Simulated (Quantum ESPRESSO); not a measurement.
# Carriers in GaN (6H polytype, cell built by hand), part 5 of 7

How do electrons and holes move in GaN (6H polytype, cell built by hand)? Find the band edges, their curvature and the transport coefficients against doping.

Quantum ESPRESSO 7.5; DFT PBEsol, scalar-relativistic, plane waves, GBRV ultrasoft pseudopotentials.

So far, gap on the ground-state mesh (eV): step 2 (a first look on a coarse mesh) 1.72; step 3 (relaxing the structure) 1.79. The relaxed cell has a = 3.180, c = 15.566 Å (conventional setting).

### 6. Bands along a path

The levels are followed along a path through the zone.

A path through the symmetry points, for the eye.

bands.in

```
&CONTROL
  verbosity = 'high'
  calculation = 'bands'
  prefix      = 'x'
  outdir      = './tmp'
  pseudo_dir  = './pseudo'
/
&SYSTEM
  nbnd = 90
  ibrav       = 0
  nat         = 12
  ntyp        = 2
  ecutwfc     = 45.0
  ecutrho     = 270.0
  occupations = 'fixed'
/
&ELECTRONS
  diago_full_acc = .true.
  diago_thr_init = 1.0d-9
  conv_thr         = 1.0d-12
  mixing_beta      = 0.7
  electron_maxstep = 100
/
ATOMIC_SPECIES
 Ga     69.7230  Ga.upf
 N      14.0070  N.upf
CELL_PARAMETERS angstrom
     3.179582543    0.000000000    0.000000000
    -1.589791271    2.753599255    0.000000000
     0.000000000    0.000000000   15.565945956
ATOMIC_POSITIONS crystal
 Ga     0.000000000   0.000000000   0.000030926
 Ga     0.333333333   0.666666667   0.166502465
 Ga     0.666666667   0.333333333   0.333215335
 Ga     0.000000000   0.000000000   0.500030926
 Ga     0.666666667   0.333333333   0.666502465
 Ga     0.333333333   0.666666667   0.833215335
 N      0.000000000   0.000000000   0.125142728
 N      0.333333333   0.666666667   0.291707624
 N      0.666666667   0.333333333   0.458400921
 N      0.000000000   0.000000000   0.625142728
 N      0.666666667   0.333333333   0.791707624
 N      0.333333333   0.666666667   0.958400921
K_POINTS crystal
 75
   0.000000000  0.000000000  0.000000000 1
   0.062500000  0.000000000  0.000000000 1
   0.125000000  0.000000000  0.000000000 1
   0.187500000  0.000000000  0.000000000 1
   0.250000000  0.000000000  0.000000000 1
   0.312500000  0.000000000  0.000000000 1
   0.375000000  0.000000000  0.000000000 1
   0.437500000  0.000000000  0.000000000 1
      [... 67 more points cut here ...]
```

Command:

```
$ OMP_NUM_THREADS=1 mpirun -n 4 pw.x -nk 4 -in bands.in > bands.out
```

The program printed:

```text
[banner, memory and clock lines left out]
Program PWSCF v.7.5

     Atomic positions and unit cell read from directory:
     ./tmp/x.save/

     Message from routine setup:
     using ibrav=0 with symmetry is DISCOURAGED, use correct ibrav instead

     G-vector sticks info

     bravais-lattice index     =            0
     lattice parameter (alat)  =       6.0085  a.u.
     unit-cell volume          =     919.6932 (a.u.)^3
     number of atoms/cell      =           12
     number of atomic types    =            2
     number of electrons       =       144.00
     number of Kohn-Sham states=           90
     kinetic-energy cutoff     =      45.0000  Ry
     charge density cutoff     =     270.0000  Ry
     Exchange-correlation= SLA  PW   PSX  PSC
                           (   1   4  10   8   0   0   0)

     celldm(1)=   6.008540  celldm(2)=   0.000000  celldm(3)=   0.000000
     celldm(4)=   0.000000  celldm(5)=   0.000000  celldm(6)=   0.000000

     crystal axes: (cart. coord. in units of alat)
               a(1) = (   1.000000   0.000000   0.000000 )
               a(2) = (  -0.500000   0.866025   0.000000 )
               a(3) = (   0.000000   0.000000   4.895594 )

     reciprocal axes: (cart. coord. in units 2 pi/alat)
               b(1) = (  1.000000  0.577350 -0.000000 )
               b(2) = (  0.000000  1.154701  0.000000 )
               b(3) = (  0.000000 -0.000000  0.204265 )

     PseudoPot. # 1 for Ga read from file:
     ./pseudo/Ga.upf
     Pseudo is Ultrasoft + core correction, Zval = 19.0
     Using radial grid of  871 points,  6 beta functions with:
                l(1) =   0
                l(2) =   0
                l(3) =   1
                l(4) =   1
                l(5) =   2
                l(6) =   2
     Q(r) pseudized with  8 coefficients,  rinner =    1.250   1.250   1.250
                                                       1.250   1.250

     PseudoPot. # 2 for N  read from file:
     ./pseudo/N.upf
     Pseudo is Ultrasoft + core correction, Zval =  5.0
     Using radial grid of  729 points,  4 beta functions with:
                l(1) =   0
                l(2) =   0
                l(3) =   1
                l(4) =   1
     Q(r) pseudized with  8 coefficients,  rinner =    0.900   0.900   0.900

     atomic species   valence    mass     pseudopotential
     Ga               19.00    69.72300     Ga( 1.00)
     N                 5.00    14.00700     N ( 1.00)

     12 Sym. Ops. (no inversion) found ( 6 have fractional translation)

   Cartesian axes

     site n.     atom                  positions (alat units)
         1        Ga     tau(   1) = (   0.0000000   0.0000000   0.0001514  )
         2        Ga     tau(   2) = (  -0.0000000   0.5773503   0.8151285  )
         3        Ga     tau(   3) = (   0.5000000   0.2886751   1.6312871  )
         4        Ga     tau(   4) = (   0.0000000   0.0000000   2.4479485  )
         5        Ga     tau(   5) = (   0.5000000   0.2886751   3.2629256  )
         6        Ga     tau(   6) = (  -0.0000000   0.5773503   4.0790842  )
         7        N      tau(   7) = (   0.0000000   0.0000000   0.6126480  )
         8        N      tau(   8) = (  -0.0000000   0.5773503   1.4280822  )
         9        N      tau(   9) = (   0.5000000   0.2886751   2.2441449  )
        10        N      tau(  10) = (   0.0000000   0.0000000   3.0604451  )
        11        N      tau(  11) = (   0.5000000   0.2886751   3.8758793  )
        12        N      tau(  12) = (  -0.0000000   0.5773503   4.6919420  )

   Crystallographic axes

     site n.     atom                  positions (cryst. coord.)
         1        Ga     tau(   1) = (  0.0000000  0.0000000  0.0000309  )
         2        Ga     tau(   2) = (  0.3333333  0.6666667  0.1665025  )
         3        Ga     tau(   3) = (  0.6666667  0.3333333  0.3332153  )
         4        Ga     tau(   4) = (  0.0000000  0.0000000  0.5000309  )
         5        Ga     tau(   5) = (  0.6666667  0.3333333  0.6665025  )
         6        Ga     tau(   6) = (  0.3333333  0.6666667  0.8332153  )
         7        N      tau(   7) = (  0.0000000  0.0000000  0.1251427  )
         8        N      tau(   8) = (  0.3333333  0.6666667  0.2917076  )
         9        N      tau(   9) = (  0.6666667  0.3333333  0.4584009  )
        10        N      tau(  10) = (  0.0000000  0.0000000  0.6251427  )
        11        N      tau(  11) = (  0.6666667  0.3333333  0.7917076  )
        12        N      tau(  12) = (  0.3333333  0.6666667  0.9584009  )

     number of k points=    75
                       cart. coord. in units 2pi/alat
        k(    1) = (   0.0000000   0.0000000   0.0000000), wk =   0.0266667
        k(    2) = (   0.0625000   0.0360844   0.0000000), wk =   0.0266667
        k(    3) = (   0.1250000   0.0721688   0.0000000), wk =   0.0266667
        k(    4) = (   0.1875000   0.1082532   0.0000000), wk =   0.0266667
        k(    5) = (   0.2500000   0.1443376   0.0000000), wk =   0.0266667
        k(    6) = (   0.3125000   0.1804220   0.0000000), wk =   0.0266667
        [...]

                       cryst. coord.
        k(    1) = (   0.0000000   0.0000000   0.0000000), wk =   0.0266667
        k(    2) = (   0.0625000   0.0000000   0.0000000), wk =   0.0266667
        k(    3) = (   0.1250000   0.0000000   0.0000000), wk =   0.0266667
        k(    4) = (   0.1875000   0.0000000   0.0000000), wk =   0.0266667
        k(    5) = (   0.2500000   0.0000000   0.0000000), wk =   0.0266667
        k(    6) = (   0.3125000   0.0000000   0.0000000), wk =   0.0266667
        [...]

     Dense  grid:    69033 G-vectors     FFT dimensions: (  32,  32, 160)

     Smooth grid:    37439 G-vectors     FFT dimensions: (  25,  25, 128)

     Dynamical RAM for                 wfc:       6.44 MB

     Dynamical RAM for     wfc (w. buffer):       6.44 MB

     Dynamical RAM for           str. fact:       2.11 MB

     Dynamical RAM for           local pot:       0.00 MB

     Dynamical RAM for          nlocal pot:      11.16 MB

     Dynamical RAM for                qrad:       2.64 MB

     Dynamical RAM for          rho,v,vnew:       6.91 MB

     Dynamical RAM for           G-vectors:       4.24 MB

     Dynamical RAM for          h,s,v(r/c):       1.48 MB

     Dynamical RAM for          <psi|beta>:       0.21 MB

     Dynamical RAM for                 psi:      12.88 MB

     Dynamical RAM for                hpsi:      12.88 MB

     Dynamical RAM for                spsi:      12.88 MB

     Dynamical RAM for      wfcinit/wfcrot:      13.06 MB

     Dynamical RAM for           addusdens:      51.35 MB

     Check: negative core charge=   -0.000001

     The potential is recalculated from file :
     ./tmp/x.save/charge-density

     Starting wfcs are   96 randomized atomic wfcs

     Band Structure Calculation
     Davidson diagonalization with overlap

     Computing kpt #:     1  of    19 on this pool

     Computing kpt #:     2  of    19 on this pool

     Computing kpt #:     3  of    19 on this pool

     Computing kpt #:     4  of    19 on this pool

     Computing kpt #:     5  of    19 on this pool

     Computing kpt #:     6  of    19 on this pool

     Computing kpt #:     7  of    19 on this pool

     Computing kpt #:     8  of    19 on this pool

     Computing kpt #:     9  of    19 on this pool

     Computing kpt #:    10  of    19 on this pool

     Computing kpt #:    11  of    19 on this pool

     Computing kpt #:    12  of    19 on this pool

     Computing kpt #:    13  of    19 on this pool

     Computing kpt #:    14  of    19 on this pool

     Computing kpt #:    15  of    19 on this pool

     Computing kpt #:    16  of    19 on this pool

     Computing kpt #:    17  of    19 on this pool

     Computing kpt #:    18  of    19 on this pool

     Computing kpt #:    19  of    19 on this pool

     ethr =  1.00E-09,  avg # of iterations = 33.2

     End of band structure calculation

          k = 0.0000 0.0000 0.0000 (  4647 PWs)   bands (ev):

   -81.6928 -81.6928 -81.6923 -81.6923 -81.6920 -81.6914 -81.6783 -81.6781
   -81.6757 -81.6757 -81.6757 -81.6757 -81.6502 -81.6500 -81.6482 -81.6482
   -81.6481 -81.6481  -5.1787  -4.8886  -4.8660  -4.3804  -4.3628  -4.2095
    -2.5924  -2.5897  -2.5897  -2.5776  -2.5776  -2.5454  -2.5454  -2.5338
    -2.5338  -2.5038  -2.5038  -2.5027  -2.5027  -2.4833  -2.4639  -2.2845
    -2.2845  -2.2780  -2.2780  -2.2527  -2.2527  -2.2495  -2.2495  -2.2143
    -2.2143  -2.2041  -2.2041  -1.8201  -1.7980  -0.9885   3.6600   5.3921
     5.4133   8.5089   8.5355   9.8160   9.8160  10.0306  10.0306  10.0652
    10.0652  10.5398  10.5398  10.5609  10.5609  10.8105  10.8265  10.8265
    12.6122  14.1575  14.3202  15.1362  15.3032  15.3776  19.2382  19.4946
    19.6106  19.8687  20.0783  20.8261  20.8261  20.9851  20.9851  21.2130
    21.2527  21.2527

          k = 0.0625 0.0361 0.0000 (  4703 PWs)   bands (ev):

   -81.6930 -81.6930 -81.6929 -81.6926 -81.6920 -81.6916 -81.6784 -81.6782
   -81.6761 -81.6761 -81.6760 -81.6759 -81.6503 -81.6501 -81.6486 -81.6485
   -81.6485 -81.6483  -5.1380  -4.8543  -4.8318  -4.3623  -4.3448  -4.1981
    -2.5883  -2.5839  -2.5784  -2.5717  -2.5710  -2.5421  -2.5388  -2.5310
    -2.5259  -2.5017  -2.5002  -2.4959  -2.4944  -2.4726  -2.4521  -2.2871
[...]
21.2521  21.2688

          k = 0.1250 0.0722 0.0000 (  4737 PWs)   bands (ev):

[...]
21.2685  21.3458

          k = 0.1875 0.1083 0.0000 (  4741 PWs)   bands (ev):

[...]
21.4322  21.4706

     [... levels at further points cut ...]
          k = 0.3333 0.5774 0.0000 (  4692 PWs)   bands (ev):

[...]
-2.5229  -2.5229  -2.4808  -2.4716  -2.4301  -2.4301  -2.4021  -2.4003
    -2.4003  -2.3707  -2.3500  -2.3500  -2.3143  -2.3143  -2.3077  -2.2968
    -2.2968  -2.2901  -2.2582  -2.2582  -2.2338  -2.2321  -2.2321  -2.2286
    -0.5279  -0.5279  -0.4926  -0.4926  -0.4809  -0.4785   4.6537   4.6537
     4.6770   4.8626   5.0890   5.0890   6.0631   6.0631   6.4247   7.0258
     7.3079   7.3079   8.2199   8.2199   8.4073   8.9786   9.0611   9.0611
    16.3498  16.3498  16.4666  17.2521  17.9428  17.9428  17.9930  17.9930
    18.3466  18.6555  18.7226  18.7226  20.0435  20.0435  20.7327  21.1652
    21.1652  21.2485

     XML data file, pseudopotentials, collected wavefunctions
```

Run time: 2.5 min. Hardware: 4 MPI ranks of Arm Neoverse V1, shared host; peak memory 0.12 GiB.

The electronic bands at the labelled points (eV, zero at the Fermi or highest occupied level of the dense run; v1 is the highest filled band, c1 the lowest empty one):

| point | v4 | v3 | v2 | v1 | c1 | c2 | c3 | c4 |
| --- | --- | --- | --- | --- | --- | --- | --- | --- |
| Γ | -0.27 | -0.02 | 0.00 | 0.00 | 1.79 | 3.33 | 3.49 | 4.31 |
| M | -1.51 | -1.49 | -1.32 | -1.00 | 3.66 | 4.00 | 4.56 | 4.71 |
| K | -2.42 | -1.85 | -1.76 | -1.76 | 5.52 | 5.52 | 5.64 | 6.43 |
| Γ | -0.27 | -0.02 | 0.00 | 0.00 | 1.79 | 3.33 | 3.49 | 4.31 |
| A | -0.08 | -0.08 | -0.08 | -0.08 | 2.45 | 2.45 | 4.10 | 4.10 |
| L | -1.45 | -1.45 | -1.14 | -1.14 | 3.70 | 3.70 | 5.03 | 5.03 |
| H | -2.10 | -2.10 | -1.87 | -1.87 | 5.64 | 5.64 | 5.98 | 5.98 |
| A | -0.08 | -0.08 | -0.08 | -0.08 | 2.45 | 2.45 | 4.10 | 4.10 |
| jump to L | -1.45 | -1.45 | -1.14 | -1.14 | 3.70 | 3.70 | 5.03 | 5.03 |
| M | -1.51 | -1.49 | -1.32 | -1.00 | 3.66 | 4.00 | 4.56 | 4.71 |
| jump to H | -2.10 | -2.10 | -1.87 | -1.87 | 5.64 | 5.64 | 5.98 | 5.98 |
| K | -2.42 | -1.85 | -1.76 | -1.76 | 5.52 | 5.52 | 5.64 | 6.43 |

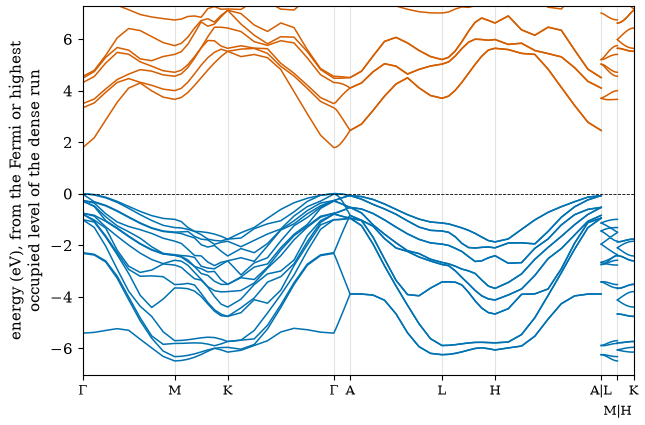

Electronic bands along the path; lines of filled and empty bands in two colours.

On this path the gap is direct, 1.79 eV, with the valence top at Γ and the conduction bottom at Γ.

(Part 5 of 7 ends here.)

[Launcher and loader lines and one remark on files are left out of these logs.]

[Logs are printed without paths, hosts, clocks, repeated set-up lines and the standing remarks that a program may print on its own settings, such as how far it seeks lower states.]

[Hosts, paths, dates, database ids (printed as entryN), source tags and the programs' standing remarks are cut or masked in the printed files.]
